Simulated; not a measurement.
# Boron, beta-Sn type under revPBE: structure, energy and stiffness

What does revPBE give for boron in the beta-Sn type structure? We relax it, solve it on a dense k-mesh, then scale the cell to 7 volumes from 88 to 112 % of the relaxed one and try a fit of the equation of state. Spin polarisation is left out. The k-meshes are 17×17×12 for the relaxation; 32×32×18 for the dense run; 22×22×12 for the volumes.

Method: DFT revPBE, plane waves (420 eV) with PAW, scalar-relativistic; the PAW data stem from PBE, with regenerated cores.

## 1. The system as given

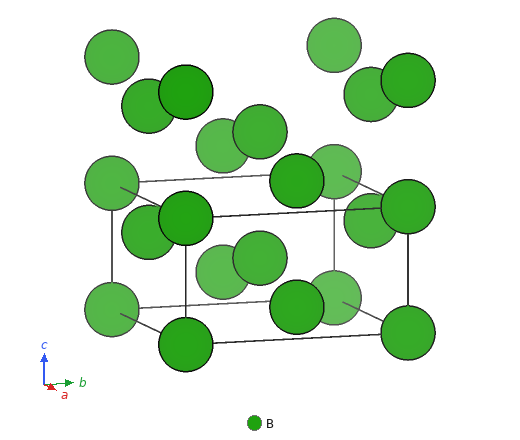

The structure, seen slightly off an axis (boron green). 1×1×2 conventional cells are drawn; the run uses a primitive one. Any atoms on the faces are drawn again on the opposite ones.

As a file:

```cif
data_structure
_symmetry_space_group_name_H-M 'I4_1/amd:1'
_symmetry_Int_Tables_number 141
_cell_length_a 3.6942
_cell_length_b 3.6942
_cell_length_c 2.0170
_cell_angle_alpha 90.000
_cell_angle_beta 90.000
_cell_angle_gamma 90.000
_cell_volume 27.53
loop_
_atom_site_label
_atom_site_type_symbol
_atom_site_symmetry_multiplicity
_atom_site_Wyckoff_symbol
_atom_site_fract_x
_atom_site_fract_y
_atom_site_fract_z
_atom_site_occupancy
B1 B 4 a 0.00000 0.00000 0.00000 1
```

## 2. Relaxation of the cell

input.yaml

```yaml
crystal:
  lattice:
    - [-1.8471104345, 1.8471104345, 1.0085222972]
    - [1.8471104345, -1.8471104345, 1.0085222972]
    - [1.8471104345, 1.8471104345, -1.0085222972]
  atoms:
    - { symbol: B, position: [0.0, 0.0, 0.0] }
    - { symbol: B, position: [0.75, 0.25, 0.5] }
hamiltonian:
  xc: revpbe
  pseudopotentials:
    kind: paw
    paw:
      B: "pseudopotentials/B.paw"
basis:
  ecutwfc: 420
  fft_grid_basis: typed
kpoints:
  mp_grid: { grid: [17, 17, 12], shift: [0, 0, 0] }
magnetization:
  spin_polarized: false
scf:
  occupations: { method: fermi_dirac, width: 0.1 }
relax:
  max_steps: 60
  f_tol: 0.01
  cell: {}
```

Output:

```text
Warning: crystal.symmetry: narrowed to the stabiliser of the k-point mesh — unitary ops 16 → 4; excluded 12 operations that carry a point of the 17×17×12 mesh (shift [0, 0, 0]) off the mesh (the run samples exactly the mesh kpoints.mp_grid names, as under crystal.symmetry.detect: false, and its converged state has the mesh's symmetry, not the crystal's; ε∞, the Born charges and the force constants of a linear response (`dielectric:` by the response, `phonons.method: dfpt`) are averaged over those of the crystal's operations that the state keeps within a tolerance, where `mesh_tensors`, `unaveraged_element` or `gamma_mean_max_change_ev_ang2` stands beside them; a row that `dielectric.field_direction` solves alone is averaged likewise, with nothing beside; a Γ-centred mesh of equal divisions is mapped onto itself by every operation and keeps the whole group, as does a half-shifted one under kpoints.further_shifts: images)
Warning: RAYON_NUM_THREADS=2 ignored (pool sized by the plan → 2); use --threads N
Engine: dft, x86_64-unknown-linux-gnu
Pseudopotentials: kind: paw
Pseudopotential: B, paw, valence charge 3, recommended cutoff 420 eV (normal), <dir>
Functional definition: revPBE
  parameter kappa = 1.245
  parameter beta = 0.06672455060314922
  exchange = pbe_x(kappa = kappa, mu = beta*pi^2/3)
  correlation = pbe_c(beta = beta)
Crystal: 2 atoms, lattice volume = 13.764 Å³
Basis set: ecut = 420 eV, 263 PW (Γ), exchange–correlation on 40×40×40 points (8 copies of the dense FFT grid, shifted against one another)
Bands: 7, of which v1, the nominal top of the filled ones, is band 3 counted from 1 (2 counted from 0)
Symmetry: 4 space group operations
k-points: 927 of 3468
Non-local potential: B, projectors of the file, l = 0: 2, l = 1: 2, l = 2: 1
PAW form: soft (Blöchl's): semilocal exchange-correlation on the pseudo side does not see the compensation charge
PAW frozen core: B, regenerated for the run's functional, and the local potential with it (the file was generated under x = pbe(κ = 0.804, μ = 0.2195149727645171), c = pbe(β = 0.06672455060314922))
PAW one-centre angular grid: B, 110 points (default); XC on 64 Gauss nodes
Initial density: superposition of atomic densities (neutral atoms: chi_scale 0, normalization atom), corrected by the library's trained network
Initial wavefunctions: pseudopotential atomic-orbital guess
Functional: x = revpbe(κ = 1.245, μ = 0.2195149727645171), c = pbe(β = 0.06672455060314922)
SCF iter   1: F=—  HF=-310.732279 eV  |F-HF|=—  |Δ(HF+E_count)|=         —  Δρ=4.42e-3  dr2=1.55e-3  ethr=1.77e-3  ⟨swp⟩=4.5  Hψ=44701  notcnv=0
preconditioner: auto → none  [metal: Δε(μ)=0.014 eV  Ē_g=13.947 eV  σ=0.100 eV  W_gap=0.03  n_scr=0 (ndim 8)  ℏωp=24.5 eV  f_vac=0.000  D(μ)=0.82/eV (n_scr^D=4)]
SCF iter   2: F=—  HF=-310.732031 eV  |F-HF|=—  |Δ(HF+E_count)|=   2.48e-4  Δρ=1.95e-3  dr2=2.75e-4  ethr=2.59e-5  ⟨swp⟩=1.0  Hψ=13905  notcnv=0
SCF iter   3: F=—  HF=-310.732061 eV  |F-HF|=—  |Δ(HF+E_count)|=   2.96e-5  Δρ=1.64e-4  dr2=1.12e-6  ethr=4.59e-6  ⟨swp⟩=1.3  Hψ=7115  notcnv=0
SCF iter   4: F=—  HF=-310.732069 eV  |F-HF|=—  |Δ(HF+E_count)|=   8.33e-6  Δρ=1.34e-5  dr2=1.26e-8  ethr=1.86e-8  ⟨swp⟩=2.1  Hψ=9336  notcnv=0
iter 5 did not close the SCF: its close was put off for the readings that it lacked (scf_convergence_deferred on its scf_iter line)
SCF iter   5: F=-310.732069 eV  HF=-310.732069 eV  |F-HF|=9.09e-13  |Δ(HF+E_count)|=  2.39e-10  Δρ=8.18e-7  dr2=5.26e-11  ethr=2.10e-10  ⟨swp⟩=1.0  Hψ=6532  notcnv=0
SCF iter   6: F=-310.732069 eV  HF=-310.732069 eV  |F-HF|=5.68e-13  |Δ(HF+E_count)|=  2.27e-12  Δρ=1.64e-7  dr2=2.81e-12  ethr=1.00e-12  ⟨swp⟩=1.0  Hψ=18809  notcnv=0
SCF 1 converged in 6 iterations: F = -310.732069 eV  dr2 = 2.81e-12
relax step   1: F+E_penalty+E_count = -310.73206895 eV  Δ(F+E_penalty+E_count) = +0.000e0 eV  max|allowed force component| = 1.855e-3 eV/Å  Δτ_max = 0.0000 Å  P = -1.762 GPa  Ω = 13.764 Å³  (6 SCF iters, dr2 threshold 1.00e-7 eV, accepted)
[... from here on, the SCF cycles and remarks between the steps are left out ...]
relax step   2: F+E_penalty+E_count = -310.78307281 eV  Δ(F+E_penalty+E_count) = -5.100e-2 eV  max|allowed force component| = 1.712e-2 eV/Å  Δτ_max = 0.0002 Å  P = -2.361 GPa  Ω = 13.684 Å³  energy of the carried Pulay correction = +7.077e-5 eV  (5 SCF iters, dr2 threshold 2.00e-7 eV, accepted)
relax step   3: F+E_penalty+E_count = -310.92172524 eV  Δ(F+E_penalty+E_count) = -1.387e-1 eV  max|allowed force component| = 1.919e-2 eV/Å  Δτ_max = 0.0010 Å  P = -1.352 GPa  Ω = 13.461 Å³  energy of the carried Pulay correction = +3.038e-4 eV  (6 SCF iters, dr2 threshold 2.00e-7 eV, accepted)
relax step   4: F+E_penalty+E_count = -311.07701761 eV  Δ(F+E_penalty+E_count) = -1.553e-1 eV  max|allowed force component| = 4.128e-2 eV/Å  Δτ_max = 0.0015 Å  P = +2.875 GPa  Ω = 13.209 Å³  energy of the carried Pulay correction = +5.916e-4 eV  (6 SCF iters, dr2 threshold 2.00e-7 eV, accepted)
relax step   5: F+E_penalty+E_count = -311.22437046 eV  Δ(F+E_penalty+E_count) = -1.474e-1 eV  max|allowed force component| = 9.073e-2 eV/Å  Δτ_max = 0.0051 Å  P = +6.688 GPa  Ω = 13.233 Å³  energy of the carried Pulay correction = +4.349e-4 eV  (6 SCF iters, dr2 threshold 2.00e-7 eV, accepted)
relax step   6: F+E_penalty+E_count = -311.41570966 eV  Δ(F+E_penalty+E_count) = -1.913e-1 eV  max|allowed force component| = 2.654e-1 eV/Å  Δτ_max = 0.0182 Å  P = +13.521 GPa  Ω = 13.717 Å³  energy of the carried Pulay correction = -4.319e-4 eV  (6 SCF iters, dr2 threshold 2.00e-7 eV, accepted)
relax step   7: F+E_penalty+E_count = -311.57395979 eV  Δ(F+E_penalty+E_count) = -1.583e-1 eV  max|allowed force component| = 4.710e-1 eV/Å  Δτ_max = 0.0453 Å  P = +4.449 GPa  Ω = 14.874 Å³  energy of the carried Pulay correction = -2.183e-3 eV  (6 SCF iters, dr2 threshold 2.00e-7 eV, accepted)
relax step   8: F+E_penalty+E_count = -311.91055690 eV  Δ(F+E_penalty+E_count) = -3.366e-1 eV  max|allowed force component| = 5.196e-1 eV/Å  Δτ_max = 0.1200 Å  P = +4.961 GPa  Ω = 15.584 Å³  energy of the carried Pulay correction = -3.231e-3 eV  (6 SCF iters, dr2 threshold 2.00e-7 eV, accepted)
relax step   9: F+E_penalty+E_count = -312.19321822 eV  Δ(F+E_penalty+E_count) = -2.827e-1 eV  max|allowed force component| = 2.016e-1 eV/Å  Δτ_max = 0.0970 Å  P = -6.257 GPa  Ω = 16.428 Å³  energy of the carried Pulay correction = -4.337e-3 eV  (6 SCF iters, dr2 threshold 2.00e-7 eV, accepted)
relax step  10: F+E_penalty+E_count = -312.31868208 eV  Δ(F+E_penalty+E_count) = -1.255e-1 eV  max|allowed force component| = 3.354e-3 eV/Å  Δτ_max = 0.0353 Å  P = +0.149 GPa  Ω = 16.069 Å³  energy of the carried Pulay correction = -3.883e-3 eV  (6 SCF iters, dr2 threshold 2.00e-7 eV, accepted)
relax step  11: F+E_penalty+E_count = -312.31789628 eV  Δ(F+E_penalty+E_count) = +7.858e-4 eV  max|allowed force component| = 1.171e-1 eV/Å  Δτ_max = 0.0015 Å  P = -2.462 GPa  Ω = 15.948 Å³  energy of the carried Pulay correction = -3.672e-3 eV  (6 SCF iters, dr2 threshold 2.00e-7 eV, rejected (line search))
relax step  12: F+E_penalty+E_count = -312.34629449 eV  Δ(F+E_penalty+E_count) = -2.761e-2 eV  max|allowed force component| = 1.767e-2 eV/Å  Δτ_max = 0.0065 Å  P = +1.140 GPa  Ω = 16.054 Å³  energy of the carried Pulay correction = -3.857e-3 eV  (6 SCF iters, accepted)
relax step  13: F+E_penalty+E_count = -312.35209430 eV  Δ(F+E_penalty+E_count) = -5.800e-3 eV  max|allowed force component| = 5.944e-3 eV/Å  Δτ_max = 0.0016 Å  P = +0.653 GPa  Ω = 16.265 Å³  energy of the carried Pulay correction = -4.142e-3 eV  (6 SCF iters, dr2 threshold 2.00e-7 eV, accepted)
relax step  14: F+E_penalty+E_count = -312.35244175 eV  Δ(F+E_penalty+E_count) = -3.474e-4 eV  max|allowed force component| = 6.040e-3 eV/Å  Δτ_max = 0.0029 Å  P = +0.120 GPa  Ω = 16.410 Å³  energy of the carried Pulay correction = -4.336e-3 eV  (6 SCF iters, dr2 threshold 2.00e-7 eV, accepted)
relax step  15: F+E_penalty+E_count = -312.35244374 eV  Δ(F+E_penalty+E_count) = -1.990e-6 eV  max|allowed force component| = 1.266e-3 eV/Å  Δτ_max = 0.0005 Å  P = -0.020 GPa  Ω = 16.416 Å³  energy of the carried Pulay correction = -4.343e-3 eV  (6 SCF iters, dr2 threshold 2.00e-7 eV, accepted)
relax step  16: F+E_penalty+E_count = -312.45406407 eV  Δ(F+E_penalty+E_count) = -1.016e-1 eV  max|allowed force component| = 1.642e-2 eV/Å  Δτ_max = 0.0000 Å  P = +3.676 GPa  Ω = 16.416 Å³  stress off target by 7.55e0 GPa  SCF on the basis re-selected at this cell (its energy is not comparable with the rows above)  (6 SCF iters)
relax step  17: F+E_penalty+E_count = -312.47650525 eV  Δ(F+E_penalty+E_count) = -2.244e-2 eV  max|allowed force component| = 8.386e-3 eV/Å  Δτ_max = 0.0105 Å  P = +1.897 GPa  Ω = 17.101 Å³  energy of the carried Pulay correction = -1.390e-3 eV  (6 SCF iters, dr2 threshold 2.00e-7 eV, accepted)
relax step  18: F+E_penalty+E_count = -312.48567332 eV  Δ(F+E_penalty+E_count) = -9.168e-3 eV  max|allowed force component| = 2.799e-2 eV/Å  Δτ_max = 0.0087 Å  P = -0.490 GPa  Ω = 17.872 Å³  energy of the carried Pulay correction = -3.475e-3 eV  (6 SCF iters, dr2 threshold 2.00e-7 eV, accepted)
relax step  19: F+E_penalty+E_count = -312.48848066 eV  Δ(F+E_penalty+E_count) = -2.807e-3 eV  max|allowed force component| = 5.003e-4 eV/Å  Δτ_max = 0.0107 Å  P = +0.257 GPa  Ω = 18.407 Å³  energy of the carried Pulay correction = -5.327e-3 eV  (6 SCF iters, dr2 threshold 2.00e-7 eV, accepted)
relax step  20: F+E_penalty+E_count = -312.48820132 eV  Δ(F+E_penalty+E_count) = +2.793e-4 eV  max|allowed force component| = 6.269e-3 eV/Å  Δτ_max = 0.0013 Å  P = +0.019 GPa  Ω = 18.522 Å³  energy of the carried Pulay correction = -5.778e-3 eV  (6 SCF iters, dr2 threshold 2.00e-7 eV, accepted)
relax step  21: F+E_penalty+E_count = -312.48801124 eV  Δ(F+E_penalty+E_count) = +1.901e-4 eV  max|allowed force component| = 1.432e-3 eV/Å  Δτ_max = 0.0013 Å  P = -0.021 GPa  Ω = 18.575 Å³  energy of the carried Pulay correction = -5.987e-3 eV  (6 SCF iters, dr2 threshold 6.78e-9 eV, accepted)
relax step  22: F+E_penalty+E_count = -312.48804617 eV  Δ(F+E_penalty+E_count) = -3.493e-5 eV  max|allowed force component| = 9.786e-5 eV/Å  Δτ_max = 0.0002 Å  P = +0.002 GPa  Ω = 18.566 Å³  energy of the carried Pulay correction = -5.953e-3 eV  (6 SCF iters, dr2 threshold 8.34e-9 eV, accepted)
relax step  23: F+E_penalty+E_count = -312.49663800 eV  Δ(F+E_penalty+E_count) = -8.592e-3 eV  max|allowed force component| = 3.456e-3 eV/Å  Δτ_max = 0.0000 Å  P = +0.039 GPa  Ω = 18.566 Å³  stress off target by 5.26e-1 GPa  SCF on the basis re-selected at this cell (its energy is not comparable with the rows above)  (6 SCF iters)
relax step  24: F+E_penalty+E_count = -312.49687968 eV  Δ(F+E_penalty+E_count) = -2.417e-4 eV  max|allowed force component| = 1.172e-3 eV/Å  Δτ_max = 0.0033 Å  P = +0.072 GPa  Ω = 18.789 Å³  energy of the carried Pulay correction = -3.298e-4 eV  (6 SCF iters, dr2 threshold 2.00e-7 eV, accepted)
relax step  25: F+E_penalty+E_count = -312.49674757 eV  Δ(F+E_penalty+E_count) = +1.321e-4 eV  max|allowed force component| = 4.546e-4 eV/Å  Δτ_max = 0.0025 Å  P = +0.015 GPa  Ω = 18.964 Å³  energy of the carried Pulay correction = -6.119e-4 eV  (6 SCF iters, dr2 threshold 1.33e-7 eV, accepted)
relax step  26: F+E_penalty+E_count = -312.49669272 eV  Δ(F+E_penalty+E_count) = +5.485e-5 eV  max|allowed force component| = 2.837e-4 eV/Å  Δτ_max = 0.0005 Å  P = +0.003 GPa  Ω = 19.000 Å³  energy of the carried Pulay correction = -6.716e-4 eV  (6 SCF iters, accepted)
relax step  27: F+E_penalty+E_count = -312.49743482 eV  Δ(F+E_penalty+E_count) = -7.421e-4 eV  max|allowed force component| = 2.713e-4 eV/Å  Δτ_max = 0.0000 Å  P = +0.003 GPa  Ω = 19.000 Å³  stress off target by 6.04e-2 GPa  SCF on the basis re-selected at this cell (its energy is not comparable with the rows above)  (8 SCF iters)
relax step  28: F+E_penalty+E_count = -312.49736688 eV  Δ(F+E_penalty+E_count) = +6.794e-5 eV  max|allowed force component| = 2.325e-3 eV/Å  Δτ_max = 0.0006 Å  P = +0.132 GPa  Ω = 19.049 Å³  energy of the carried Pulay correction = -7.025e-5 eV  (6 SCF iters, dr2 threshold 9.11e-9 eV, accepted)
relax step  29: F+E_penalty+E_count = -312.49735753 eV  Δ(F+E_penalty+E_count) = +9.351e-6 eV  max|allowed force component| = 2.451e-4 eV/Å  Δτ_max = 0.0003 Å  P = +0.006 GPa  Ω = 19.063 Å³  energy of the carried Pulay correction = -9.026e-5 eV  (6 SCF iters, dr2 threshold 1.24e-7 eV, accepted)
relax step  30: F+E_penalty+E_count = -312.49745279 eV  Δ(F+E_penalty+E_count) = -9.527e-5 eV  max|allowed force component| = 3.001e-4 eV/Å  Δτ_max = 0.0000 Å  P = +0.006 GPa  Ω = 19.063 Å³  stress off target by 7.66e-3 GPa  SCF on the basis re-selected at this cell (its energy is not comparable with the rows above)  (7 SCF iters)
basis re-selected at this cell: Δ(F+E_penalty+E_count) = -9.527e-5 eV, ΔP = +0.000 GPa vs the last step (what re-selecting the basis moved, of the pressure what is left beyond the Pulay correction that the steps carried, after the strain that the cell walked since its last selection, with what the two solves' SCF thresholds leave and, on support functions, any second-order correction that the steps lacked; it is no measure of the basis error at this ecutwfc). This SCF's stress stands 7.66e-3 GPa from its target on what of the cell is left free (relax.cell.stress_tol is 5.00e-2 GPa) and its largest allowed force component is 3.00e-4 eV/Å (relax.f_tol is 1.00e-2 eV/Å): within both
SCF converged after 7 iterations
Free energy (F): -312.497453 eV
Harris-Foulkes:  -312.497453 eV  (|F-HF|=1.14e-13)
Internal energy: -312.485111 eV  (E = F + TS)
E sigma→0 (E₀):  -312.491282 eV
Entropy (-TS):   -0.012342 eV (-6.171 meV/atom)
Fermi energy:    6.400623 eV
--- Per-component energies (eV) ---
  E_band       = -4.361053
  E_kinetic    = 96.901649
  E_local      = -121.817412  (includes V_loc(G=0)·N_el)
  E_nonlocal   = 22.577056
  E_hartree    = 39.107727
  E_xc         = -63.643877
  E_vxc        = -75.329818  (∫ρ·V_xc dr)
  E_paw        = -158.734323  (= ΣΔE_a)
  E_vpaw       = -4.907976  (= ΣTr[D̂ρ^β])
  E_aug_tail   = -0.000007  (compensation charges beyond the density's cutoff)
  E_ewald      = -126.858114
  E_core_change = -0.017811  (= ΣΔE_core)
  E_smearing   = -0.012342  (= −TS)
  E_closure    = 0.000000  (closes the sum)
  Σ components = -312.497453   (vs F -312.497453, Δ=0.00e0)
--- Forces (eV/Å), atoms counted from 1 ---
  atom   1  B     -0.00030007     0.00030007     0.00000000
  atom   2  B      0.00030007    -0.00030007     0.00000000
  max |Σ_I F_I| component: 0.00e0 eV/Å
--- Stress (GPa, compression-positive) ---
        0.006443      -0.001220       0.000423
       -0.001220       0.006443       0.000423
        0.000424       0.000424       0.004178
  P = ⅓ Tr σ = 0.0057 GPa (0.057 kbar)
--- Relaxed structure (26 steps of the walk, 25 accepted, 4 SCFs on fresh bases) ---
  F+E_penalty+E_count = -312.49745279 eV   max|allowed force component| = 3.001e-4 eV/Å   (the final SCF, on the basis selected at the relaxed cell)
  cell:  # Å, volume = 19.0627 Å³
    - [-2.7751333267588016, 2.9605395477426883, 0.8039377065180784]
    - [2.9605395477426883, -2.7751333267588016, 0.8039377065180784]
    - [2.0134845177161154, 2.0134845177161154, -0.4643658732017984]
  atoms:
    - { symbol: B, position: [0.07149012331210111, -0.07149012331210111, 0.0] }
    - { symbol: B, position: [0.6785098766878989, 0.32149012331210114, 0.5] }
```

Wall time 91 s (2 threads of an x86-64 CPU, shared host); peak memory 0.53 GiB.

Relaxation path:

| step | energy change (meV/atom) | largest force (eV/Å) | pressure (GPa) | volume (Å³/atom) | accepted |
| --- | --- | --- | --- | --- | --- |
| 1 | 0.00 | 0.0019 | -1.76 | 6.882 | yes |
| 2 | -25.50 | 0.0171 | -2.36 | 6.842 | yes |
| 3 | -94.83 | 0.0192 | -1.35 | 6.731 | yes |
| 4 | -172.47 | 0.0413 | 2.88 | 6.605 | yes |
| 5 | -246.15 | 0.0907 | 6.69 | 6.617 | yes |
| 6 | -341.82 | 0.2654 | 13.52 | 6.858 | yes |
| 7 | -420.95 | 0.4710 | 4.45 | 7.437 | yes |
| 8 | -589.24 | 0.5196 | 4.96 | 7.792 | yes |
| 9 | -730.57 | 0.2016 | -6.26 | 8.214 | yes |
| 10 | -793.31 | 0.0034 | 0.15 | 8.034 | yes |
| 11 | -792.91 | 0.1171 | -2.46 | 7.974 | no |
| 12 | -807.11 | 0.0177 | 1.14 | 8.027 | yes |
| 13 | -810.01 | 0.0059 | 0.65 | 8.133 | yes |
| 14 | -810.19 | 0.0060 | 0.12 | 8.205 | yes |
| 15 | -810.19 | 0.0013 | -0.02 | 8.208 | yes |
| 16 | -861.00 | 0.0164 | 3.68 | 8.208 | yes |
| 17 | -872.22 | 0.0084 | 1.90 | 8.550 | yes |
| 18 | -876.80 | 0.0280 | -0.49 | 8.936 | yes |
| 19 | -878.21 | 0.0005 | 0.26 | 9.203 | yes |
| 20 | -878.07 | 0.0063 | 0.02 | 9.261 | yes |
| 21 | -877.97 | 0.0014 | -0.02 | 9.287 | yes |
| 22 | -877.99 | 0.0001 | 0.00 | 9.283 | yes |
| 23 | -882.28 | 0.0035 | 0.04 | 9.283 | yes |
| 24 | -882.41 | 0.0012 | 0.07 | 9.395 | yes |
| 25 | -882.34 | 0.0005 | 0.02 | 9.482 | yes |
| 26 | -882.31 | 0.0003 | 0.00 | 9.500 | yes |
| 27 | -882.68 | 0.0003 | 0.00 | 9.500 | yes |
| 28 | -882.65 | 0.0023 | 0.13 | 9.525 | yes |
| 29 | -882.64 | 0.0002 | 0.01 | 9.531 | yes |
| 30 | -882.69 | 0.0003 | 0.01 | 9.531 | yes |

Steps that repeat a cell are solved on a basis chosen anew, so their changes of energy are no gain of the relaxation.

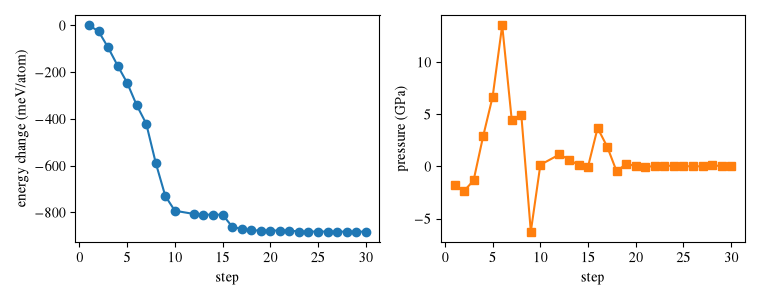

Energy and pressure over the accepted steps.

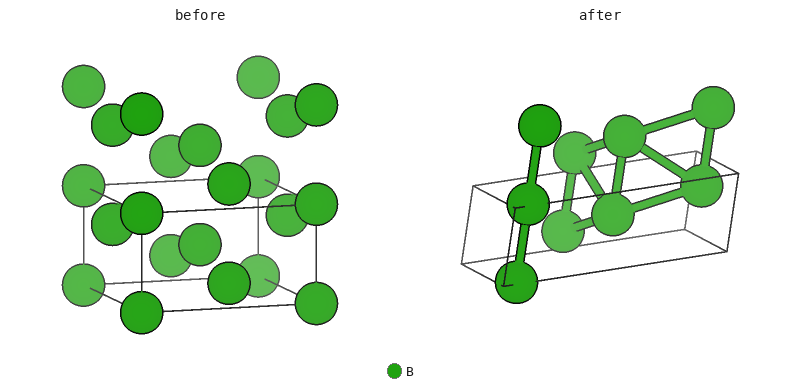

Before and after, at one scale. The cells drawn are those of the first picture.

Changes in the cell that was computed:

|  | before | after | change |
| --- | --- | --- | --- |
| a (Å) | 2.800 | 4.137 | +47.7 % |
| b (Å) | 2.800 | 4.137 | +47.7 % |
| c (Å) | 2.800 | 2.885 | +3.0 % |
| α (°) | 97.45 | 90.00 | -7.6 % |
| β (°) | 97.45 | 90.00 | -7.6 % |
| γ (°) | 137.78 | 157.29 | +14.2 % |
| volume (Å³/atom) | 6.882 | 9.531 | +38.5 % |
| shortest distance (Å) | 1.915 | 1.629 | -14.9 % |
| space group (spins left aside) | I4_1/amd | Cmcm | changed |

[end of part 1 of 2]
